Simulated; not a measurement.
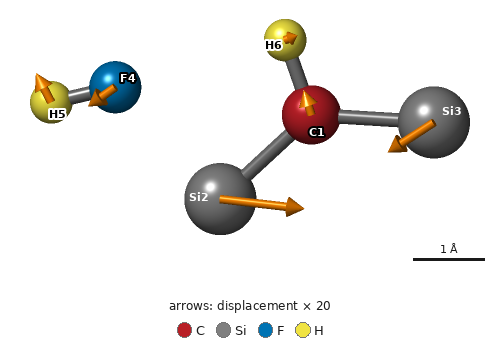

This is a relaxation of CH2FSi2 (charge +1). The starting structure is drawn; orange arrows show the displacements, magnified 20 times. The two geometries are superimposed by the best rigid fit.

The picture is a ball-and-stick view, seen at a tilt.



All numbers below come from RKS PBE0-D4/def2-TZVP.

Input file:
```yaml
crystal:
  periodic: [false, false, false]
  atoms:
    - {symbol: C, position_ang: [0.244955, -1.077133, -0.008215]}
    - {symbol: Si, position_ang: [0.611769, 0.281074, 1.105063]}
    - {symbol: Si, position_ang: [0.620647, -2.802107, -0.032816]}
    - {symbol: F, position_ang: [-0.462924, 1.673089, -0.163952]}
    - {symbol: H, position_ang: [-0.521915, 2.589631, 0.079634]}
    - {symbol: H, position_ang: [-0.360353, -0.767469, -0.896995]}
basis:
  gaussian: {orbitals: def2-TZVP}
total_charge: 1
hamiltonian: {xc: pbe0, dispersion: d4}
relax: {f_tol: 0.005, max_steps: 200}
```

Run as
```bash
dft run in.yaml --threads 2 --pin off --events-out ev --progress --plain --max-ram 4352MiB
```

### What happened in the run?

Si2 moves most after the best rigid fit: 0.061 Å. By element the largest moves are Si 0.061 Å, F 0.025 Å, H 0.023 Å, C 0.019 Å. Among the contacts that change: Si2–F4 2.169 → 2.220 Å, C1–Si2 1.794 → 1.762 Å, C1–Si3 1.766 → 1.739 Å, C1–H6 1.119 → 1.101 Å. Bond angles that change, for instance: Si2–C1–Si3 134.8° → 131.4°, Si2–C1–H6 113.2° → 115.7°. After 5 geometry steps the energy has fallen by 0.95 kcal/mol. The largest force component goes from 0.82 to 0.0045 eV/Å.

The PBE0-D4/def2-TZVP run behind this (6 atoms in its input) took 19 s of wall time on 2 threads of Arm Neoverse V2. The host was shared with other jobs. The program was a development build.
